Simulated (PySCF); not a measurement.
C$_{6}$H$_{6}$F$_{2}$ (SMILES C=C(F)/C=C/C=C\F)

The calculation's input:

```
{"job": {"kind": "nmr", "xc": "PBE0", "basis": "pcSseg-1"}, "charge": 0, "multiplicity": 1}
C     -3.043980    -0.063121     0.308166
C     -1.872777    -0.233484    -0.300831
F     -1.859904    -0.788880    -1.535867
C     -0.577472     0.117445     0.225063
C      0.577001    -0.079156    -0.432557
C      1.859730     0.276386     0.108645
C      3.017985     0.093659    -0.523929
F      3.090695    -0.448017    -1.746986
H     -3.964257    -0.356772    -0.162464
H     -3.094389     0.372776     1.287296
H     -0.584285     0.561435     1.210413
H      0.568556    -0.524576    -1.418080
H      1.889463     0.720062     1.092442
H      3.992955     0.351771    -0.138456
```

Command:

```sh
OMP_NUM_THREADS=1 python probes_run.py task.json out
```

Geometry: GFN2-xTB.

Method: PySCF 2.14.0, PBE0/pcSseg-1, SCF density, gas phase, non-relativistic.

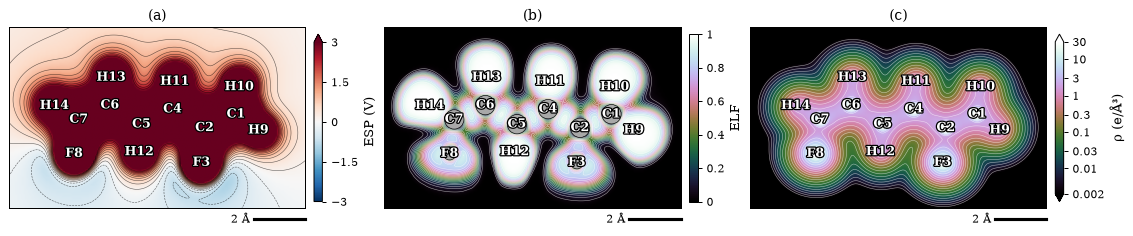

Figure 1. (a) molecular electrostatic potential; (b) ELF; (c) total electron density on the molecular plane. Grey discs cover the atomic cores in the ELF map.

Q: Describe what can be read from this map.

A: The section cuts through C, F and H sites.
C–C (1.33 Å): ρ is about 2.3 e/Å³ halfway; the ELF peaks at about 0.95 between the atoms: a short, multiple covalent bond.
C–F (1.34 Å): the density is about 2.3 e/Å³ at the midpoint; the ELF peaks at about 0.85 between the atoms: a polar covalent bond.
C–H (1.07 Å): ρ is about 2 e/Å³ halfway; the ELF climbs to about 1 towards the hydrogen, as it does in any bond to H: a covalent bond by its length.
C–C (1.44 Å): ρ at the midpoint is about 1.9 e/Å³; the ELF peaks at about 0.95 between the atoms (a covalent bond).
The ELF also peaks beside F3 and F8, away from the bonds: lone-pair regions.
In this plane, outside the dense part of the molecule, the potential is most negative (−0.9 V) near F3.

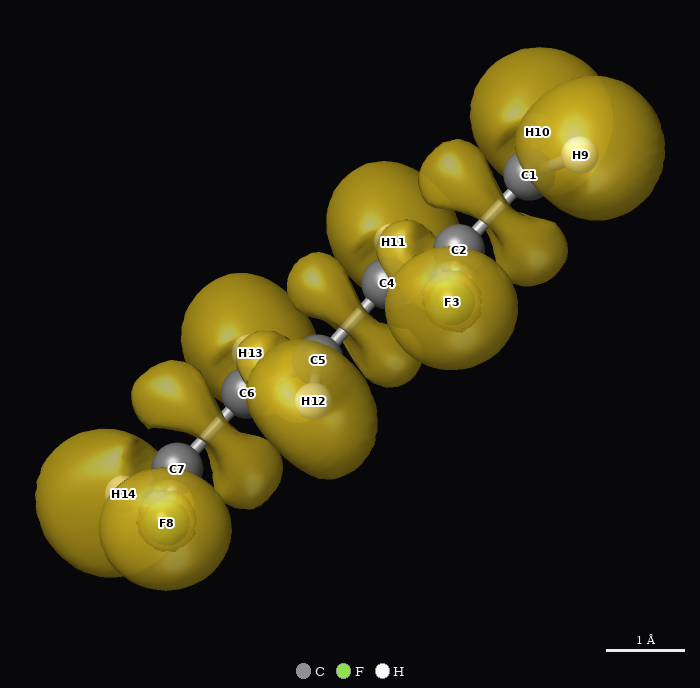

Figure 2. Isosurface of the ELF at 0.75 (yellow), seen at an oblique angle. Core shells and regions of very low density are left out.

Q: Identify the bonds, lone pairs and shells in this picture.

A: The surface consists of five regions between bonded C–C atoms (shared pairs), six regions around hydrogen nuclei and two regions on F in which the atom's valence shell and bonds are merged.

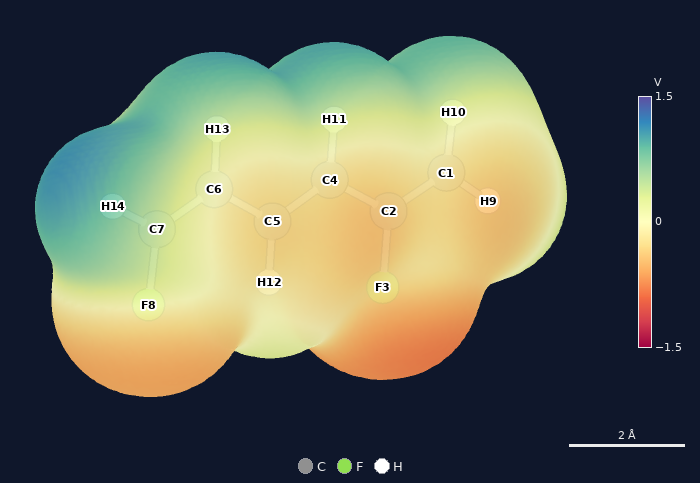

Figure 3. The molecular electrostatic potential painted on the density surface at 0.001 e/bohr³, seen at a tilt; the colour scale runs from red (negative) to blue (positive).

Q: Describe the electrostatic potential map.

A: The most negative region (about −0.8 V, or −18 kcal/mol for a unit charge) lies over F3, the most positive (about +1.1 V, or +25 kcal/mol for a unit charge) over H14.

Q: How polar is the molecule by this calculation?

A: Its dipole moment is 2.74 D.

Run time: the PBE0/pcSseg-1 NMR shielding run behind this (14 atoms in its input) took 48 s (wall time) on one thread of Arm Neoverse N1, with a peak memory of 0.75 GiB. The host was shared with other jobs, which can slow a run.
